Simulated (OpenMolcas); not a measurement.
**Run report: NHO2, excited-state calculation (part 1 of 2)**

- system: NHO2 (nitrous acid), multiplicity 3
- method: CASPT2/ANO-S-VDZ (OpenMolcas 26.06)

The geometry is that of the parent species in another charge or spin state. The geometry comes from this level: GFN2-xTB.

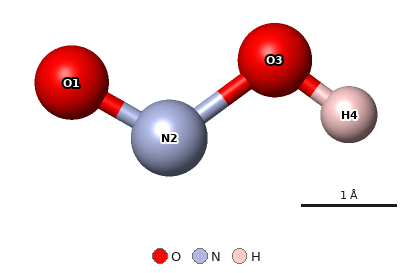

The structure as given in the input (ball-and-stick view, seen at a tilt; atoms are numbered from 1 in the order of the input). Bond lengths as drawn: H–O 0.97 Å and N–O 1.18 to 1.39 Å.

### Input
```
&GATEWAY
 Coord
 4
 angstrom
 O        0.424700       0.045690       1.471310
 N        0.319310      -0.411420       0.387280
 O       -0.357270       0.415910      -0.505360
 H       -0.386730      -0.050180      -1.353230
 Basis
 ANO-S-VDZ
 Group
 NoSym

&SEWARD

&RASSCF
 FileOrb
 $CurrDir/step2.RasOrb
 Spin
 3
 Nactel
 8 0 0
 Inactive
 8
 Ras2
 8
 OrbListing
 Nothing
 OrbAppear
 Compact

&CASPT2
 Imaginary
 0.2

&RASSI
 NrOfJobIphs
 1 all
 IphNames
 JOBMIX
 EJob
```

Hardware: 1 thread of Arm Neoverse V1, 24 GiB of memory available, shared host.

Command:
```bash
export MOLCAS_MEM=1860
pymolcas step4.inp > step4.log
```

### Output
```
--- Start Module: gateway ---

                                              &GATEWAY

                       available to each process: 1.9 GB of memory, 1 thread

++    Symmetry information:
      ---------------------

                    Character Table for C1

                             E
                    a        1  x, y, xy, Rz, z, xz, Ry, yz, Rx, I
--

++    Basis set information:
      ----------------------

      Basis set label: O.ANO-S...3S2P.

      Electronic valence basis set:
      ------------------
      Associated Effective Charge   8.000000 au
      Associated Actual Charge      8.000000 au
      Nuclear Model: Point charge

      Shell  nPrim  nBasis  Cartesian Spherical Contaminant
         s      10       3        X
         p       6       2        X

      Basis set label: N.ANO-S...3S2P.

      Electronic valence basis set:
      ------------------
      Associated Effective Charge   7.000000 au
      Associated Actual Charge      7.000000 au
      Nuclear Model: Point charge

      Shell  nPrim  nBasis  Cartesian Spherical Contaminant
         s      10       3        X
         p       6       2        X

      Basis set label: O.ANO-S...3S2P.

      Electronic valence basis set:
      ------------------
      Associated Effective Charge   8.000000 au
      Associated Actual Charge      8.000000 au
      Nuclear Model: Point charge

      Shell  nPrim  nBasis  Cartesian Spherical Contaminant
         s      10       3        X
         p       6       2        X

      Basis set label: H.ANO-S...2S.

      Electronic valence basis set:
      ------------------
      Associated Effective Charge   1.000000 au
      Associated Actual Charge      1.000000 au
      Nuclear Model: Point charge

      Shell  nPrim  nBasis  Cartesian Spherical Contaminant
         s       7       2        X
--

++    Molecular structure info:
      -------------------------

                    ************************************************
                    **** Cartesian Coordinates / bohr, angstrom ****
                    ************************************************

     Center  Label                x              y              z                     x              y              z
        1      O1               0.802567       0.086342       2.780373              0.424700       0.045690       1.471310
        2      N2               0.603408      -0.777471       0.731853              0.319310      -0.411420       0.387280
        3      O3              -0.675142       0.785956      -0.954992             -0.357270       0.415910      -0.505360
        4      H4              -0.730814      -0.094826      -2.557234             -0.386730      -0.050180      -1.353230

                    ***************************************
                    *    InterNuclear Distances / bohr    *
                    ***************************************

               1 O1            2 N2            3 O3            4 H4
    1 O1       0.000000
    2 N2       2.232100        0.000000
    3 O3       4.077504        2.631434        0.000000
    4 H4       5.556449        3.614450        1.829223        0.000000

                    *******************************************
                    *    InterNuclear Distances / angstrom    *
                    *******************************************

               1 O1            2 N2            3 O3            4 H4
    1 O1       0.000000
    2 N2       1.181176        0.000000
    3 O3       2.157722        1.392495        0.000000
    4 H4       2.940346        1.912684        0.967983        0.000000

                    **************************************
                    *    Valence Bond Angles / degree    *
                    **************************************
                          Atom centers                 Phi
                      1 O1       2 N2       3 O3       113.69
                      2 N2       3 O3       4 H4       106.87

           ***************************************************************
           *              Valence Dihedral Angles / degree               *
           ***************************************************************
                    Atom centers                       Phi1     Phi2     Theta
           1 O1       2 N2       3 O3       4 H4        113.69   106.87  -179.99
--

            Nuclear Potential Energy             69.81541705 au

--- Stop Module: gateway /rc=_RC_ALL_IS_WELL_ ---

--- Start Module: seward ---

                                              &SEWARD

                       available to each process: 1.9 GB of memory, 1 thread

               SEWARD will generate:
                  Multipole Moment integrals up to order  2
                  Kinetic Energy integrals
                  Nuclear Attraction integrals (point charge)
                  One-Electron Hamiltonian integrals
                  Velocity integrals
                  Orbital angular momentum around (  0.2075   0.0632   0.7844 )
                  Velocity quadrupole around (  0.2075   0.0632   0.7844 )
                  Two-Electron Repulsion integrals

                   Integrals are discarded if absolute value <: 1.00E-14
                   Integral cutoff threshold is set to       <: 1.00E-16

            Nuclear Potential Energy             69.81541705 au

      Basis set specifications :
      Symmetry species         a
      Basis functions           29

--- Stop Module: seward /rc=_RC_ALL_IS_WELL_ ---

--- Start Module: rasscf ---

                                              &RASSCF

                       available to each process: 1.9 GB of memory, 1 thread

      Header of the ONEINT file:
      --------------------------

      OrdInt status: non-squared

      Cartesian coordinates in angstrom:
      -----------------------------------------------------
      No.  Label        X            Y            Z
      -----------------------------------------------------
       1   O1         0.42470000   0.04569000   1.47131000
       2   N2         0.31931000  -0.41142000   0.38728000
       3   O3        -0.35727000   0.41591000  -0.50536000
       4   H4        -0.38673000  -0.05018000  -1.35323000
      -----------------------------------------------------
      Nuclear repulsion energy =   69.81541705

++    Wave function specifications:
      -----------------------------

      Number of closed shell electrons          16
      Number of electrons in active shells       8
      Max number of holes in RAS1 space          0
      Max nr of electrons in RAS3 space          0
      Number of inactive orbitals                8
      Number of active orbitals                  8
      Number of secondary orbitals              13
      Spin quantum number                      1.0
      State symmetry                             1
--

++    Orbital specifications:
      -----------------------

      Symmetry species                           1
                                                 a
      Frozen orbitals                            0
      Inactive orbitals                          8
      Active orbitals                            8
      RAS1 orbitals                              0
      RAS2 orbitals                              8
      RAS3 orbitals                              0
      Secondary orbitals                        13
      Deleted orbitals                           0
      Number of basis functions                 29
--

++    CI expansion specifications:
      ----------------------------

      Number of CSFs                          2352
      Number of determinants                  3136
      Number of root(s) required                 1
      Root chosen for geometry opt.              1
      CI root used                               1

      highest root included in the CI            1
      max. size of the explicit Hamiltonian    200
--

++    Optimization specifications:
      ----------------------------

      RASSCF algorithm: Conventional
      Maximum number of macro iterations       200
      Maximum number of SX iterations          100
      Threshold for RASSCF energy            1.000E-08
      Threshold for max MO rotation          1.000E-01
      Threshold for max BLB element          1.000E-04
      Level shift parameter                  5.000E-01
      Make Quasi-Newton update
--

      The MO-coefficients are taken from the file:
      step2.RasOrb
      Title: RASSCF average (pseudo-natural) orbitals

      Total molecular charge    0.00

      ************************************************************************************************************************
      *                                            Wave function control section                                             *
      ************************************************************************************************************************

                                         RASSCF iterations: Energy and convergence statistics
                                         ----------------------------------------------------

          iter iter root      energy       change     param      element    value   shift minimum  type update hh:mm:ss
 Nr of preliminary CI iterations:   5
        1   1   13    1  -204.56804815    0.00E+00  -4.83E-02    8  25 1  3.88E-02*  0.19   0.00    SX    NO    0:00:00
        2   4   10    1  -204.57362950   -5.58E-03*  3.23E-02    8  12 1 -1.31E-02*  0.19   0.00    SX    NO    0:00:00
        3   3   10    1  -204.57451745   -8.88E-04* -2.26E-02    8  12 1 -9.44E-03*  0.20   0.00    SX    NO    0:00:00
        4   4   10    1  -204.57497208   -4.55E-04*  1.88E-02    8  12 1 -6.21E-03*  0.20   0.00    SX    NO    0:00:00
        5   4   10    1  -204.57515718   -1.85E-04*  2.57E-02    8  12 1 -4.77E-03*  0.21   2.50    LS   YES    0:00:00
        6   4   10    1  -204.57529900   -1.42E-04* -2.40E-02    8  25 1  4.12E-03*  0.21   1.47    QN   YES    0:00:00
        7   4    9    1  -204.57538700   -8.80E-05* -1.37E-02    6  12 1  7.84E-04*  0.21   1.29    QN   YES    0:00:00
        8   4    9    1  -204.57540113   -1.41E-05*  1.31E-02    8  25 1  1.18E-03*  0.21   1.50    QN   YES    0:00:00
        9   5    9    1  -204.57541272   -1.16E-05*  3.58E-02    8  12 1  3.81E-04*  0.21   1.31    QN   YES    0:00:00
       10   6    9    1  -204.57543879   -2.61E-05*  4.69E-02    4  25 1 -9.55E-04*  0.21   2.50    LS   YES    0:00:00
       11   6   10    1  -204.57548702   -4.82E-05*  5.90E-02    8  25 1 -2.00E-03*  0.21   2.50    LS   YES    0:00:00
       12   6   10    1  -204.57556645   -7.94E-05*  2.83E-02    8  25 1 -3.49E-03*  0.21   2.50    QN   YES    0:00:00
       13   5   10    1  -204.57538784    1.79E-04*  3.42E-01*   8  25 1 -3.91E-03*  0.21  -0.50    QN   YES    0:00:00
       14   7   11    1  -204.57716761   -1.78E-03*  2.71E-01*   9  24 1 -6.75E-03*  0.22   1.28    QN   YES    0:00:00
       15   5   18    1  -204.57728409   -1.16E-04*  9.06E-02    9  24 1 -1.20E-02*  0.22   0.59    QN   YES    0:00:00
       16   5   12    1  -204.57795581   -6.72E-04* -3.92E-02    9  24 1 -1.06E-02*  0.22   1.47    QN   YES    0:00:00
       17   4   12    1  -204.57836489   -4.09E-04* -6.07E-02    9  24 1 -1.10E-02*  0.22   2.22    QN   YES    0:00:00
       18   4   12    1  -204.57888116   -5.16E-04* -8.44E-02    9  24 1 -1.19E-02*  0.22   2.26    QN   YES    0:00:00
       19   5   12    1  -204.57945734   -5.76E-04* -9.32E-02    9  24 1 -1.26E-02*  0.22   2.09    QN   YES    0:00:00
       20   5   12    1  -204.58000938   -5.52E-04* -9.19E-02    9  24 1 -1.23E-02*  0.22   1.92    QN   YES    0:00:00
       21   5   12    1  -204.58054859   -5.39E-04* -9.58E-02    9  24 1 -1.04E-02*  0.22   2.02    QN   YES    0:00:00
       22   5   12    1  -204.58116379   -6.15E-04*  1.12E-01*   9  24 1 -6.39E-03*  0.22   2.31    QN   YES    0:00:00
       23   5   12    1  -204.58188509   -7.21E-04*  1.30E-01*   4  12 1  4.18E-03*  0.22   2.39    QN   YES    0:00:00
       24   5   12    1  -204.58270432   -8.19E-04*  1.09E-01*   9  24 1  8.02E-03*  0.21   1.88    QN   YES    0:00:00
       25   5   12    1  -204.58339998   -6.96E-04* -6.24E-02    9  24 1  1.63E-02*  0.21   1.39    QN   YES    0:00:00
       26   4   12    1  -204.58352594   -1.26E-04* -3.08E-02    9  24 1  1.72E-02*  0.21   0.89    QN   YES    0:00:00
       27   4   12    1  -204.58333073    1.95E-04* -7.01E-02    9  24 1  1.59E-02*  0.21  -0.50    SX   YES    0:00:00
       28   5   12    1  -204.58496484   -1.63E-03*  2.24E-01*   9  24 1  1.03E-02*  0.21   2.50    QN   YES    0:00:00
       29   5   12    1  -204.58997473   -5.01E-03* -1.97E-01*   6  12 1 -6.35E-03*  0.21   1.52    QN   YES    0:00:00
       30   4   12    1  -204.59158826   -1.61E-03* -3.20E-02    9  20 1 -9.24E-03*  0.21   0.90    QN   YES    0:00:00
       31   4   12    1  -204.59245535   -8.67E-04*  4.65E-02    9  20 1 -6.73E-03*  0.21   1.91    QN   YES    0:00:00
       32   4   12    1  -204.59338489   -9.30E-04*  5.05E-02    9  24 1 -3.82E-03*  0.21   1.72    QN   YES    0:00:00
       33   4   12    1  -204.59394317   -5.58E-04*  3.57E-02    9  25 1 -4.20E-03*  0.21   1.41    QN   YES    0:00:00
       34   4   11    1  -204.59417995   -2.37E-04*  1.37E-02    6  12 1  2.55E-03*  0.21   1.22    QN   YES    0:00:00
       35   4   10    1  -204.59426931   -8.94E-05* -7.40E-03    4  12 1 -1.60E-03*  0.21   1.30    QN   YES    0:00:00
       36   4    9    1  -204.59430147   -3.22E-05* -9.13E-03    4  12 1 -1.17E-03*  0.21   1.45    QN   YES    0:00:00
       37   4    9    1  -204.59431540   -1.39E-05*  4.88E-03    4  12 1 -9.10E-04*  0.21   1.48    QN   YES    0:00:00
       38   5    9    1  -204.59432290   -7.50E-06*  3.37E-03    8  15 1 -4.29E-04*  0.21   1.43    QN   YES    0:00:00
       39   5    9    1  -204.59432706   -4.16E-06* -1.67E-03    8  25 1  2.77E-04*  0.21   1.41    QN   YES    0:00:00
       40   4    9    1  -204.59432910   -2.03E-06* -1.49E-03    6  27 1 -1.61E-04*  0.21   1.35    QN   YES    0:00:00
       41   4    8    1  -204.59432996   -8.69E-07* -1.10E-03    8  15 1  1.10E-04*  0.21   1.45    QN   YES    0:00:00
       42   4    8    1  -204.59433035   -3.86E-07* -6.63E-04    4  13 1  6.50E-05   0.21   1.47    QN   YES    0:00:00
       43   4    8    1  -204.59433051   -1.62E-07*  6.67E-04    8  25 1 -6.91E-05   0.21   1.54    QN   YES    0:00:00
       44   3    7    1  -204.59433059   -8.11E-08*  7.56E-04    8  25 1 -3.66E-05   0.21   1.53    QN   YES    0:00:00
       45   3    7    1  -204.59433065   -5.53E-08*  1.06E-03    4  13 1 -4.25E-05   0.21   1.70    QN   YES    0:00:00
       46   3    8    1  -204.59433071   -5.68E-08*  1.21E-03    4  13 1 -5.20E-05   0.21   1.73    QN   YES    0:00:00
       47   4    8    1  -204.59433076   -5.16E-08*  8.98E-04    8  25 1  5.43E-05   0.21   1.69    QN   YES    0:00:00
       48   3    7    1  -204.59433079   -3.16E-08*  2.52E-04    8  25 1  3.80E-05   0.21   1.44    QN   YES    0:00:00
       49   3    6    1  -204.59433080   -1.00E-08* -4.80E-05    8  25 1  1.35E-05   0.21   1.32    QN   YES    0:00:00
       50   1    5    1  -204.59433080   -1.91E-09  -3.72E-05    4  13 1  5.14E-06   0.21   1.10    QN   YES    0:00:00
      Convergence after 50 iterations
       51   1    5    1  -204.59433080   -2.79E-10  -3.72E-05    8  13 1  2.47E-06   0.21   1.10    QN   YES    0:00:00

      ************************************************************************************************************************
                                                      Wave function printout:
                       occupation of active orbitals, and spin coupling of open shells (u,d: Spin up or down)
      ************************************************************************************************************************
```

Cost: the OpenMolcas run behind this (4 atoms in its input) took 5.7 s on one thread of Arm Neoverse V1. The machine was shared, so the time is rough.
